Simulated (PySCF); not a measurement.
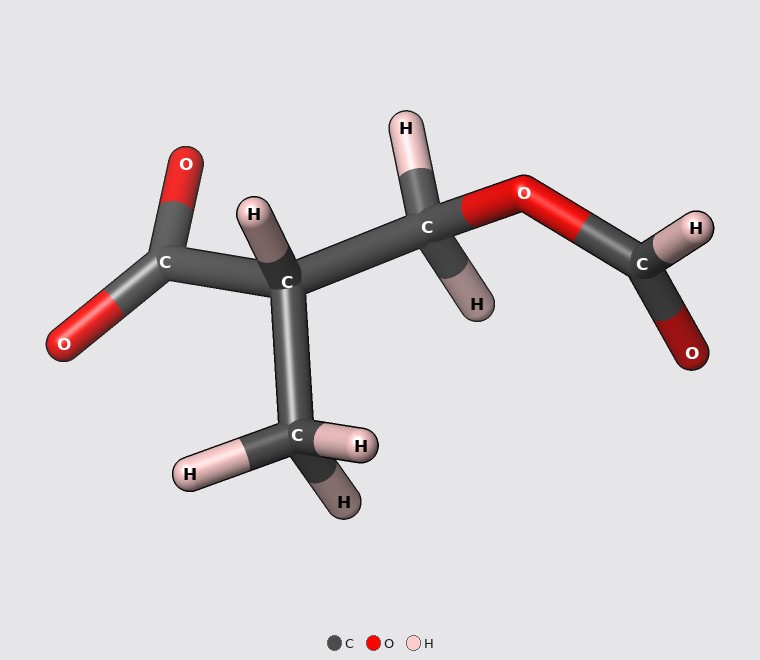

Charge −1, singlet. The computed structure is the end point of a GFN2-xTB optimisation. No frequency run is at hand to confirm it as a minimum. Method: ωB97X-D/def2-SVPD, gas phase (PySCF 2.14.0).

Question: Estimate the mean static polarisability.

Answer: 82.8 bohr³.

Question: Give the HOMO energy (Kohn–Sham orbital) at this level.

Answer: −3.90 eV.

Run time: the TDDFT wB97X-D/def2-SVPD run behind this (16 atoms in its input) needed 79 s of wall time on one thread of Arm Neoverse V1, with a peak memory of 1.1 GiB. The host was shared with other jobs.
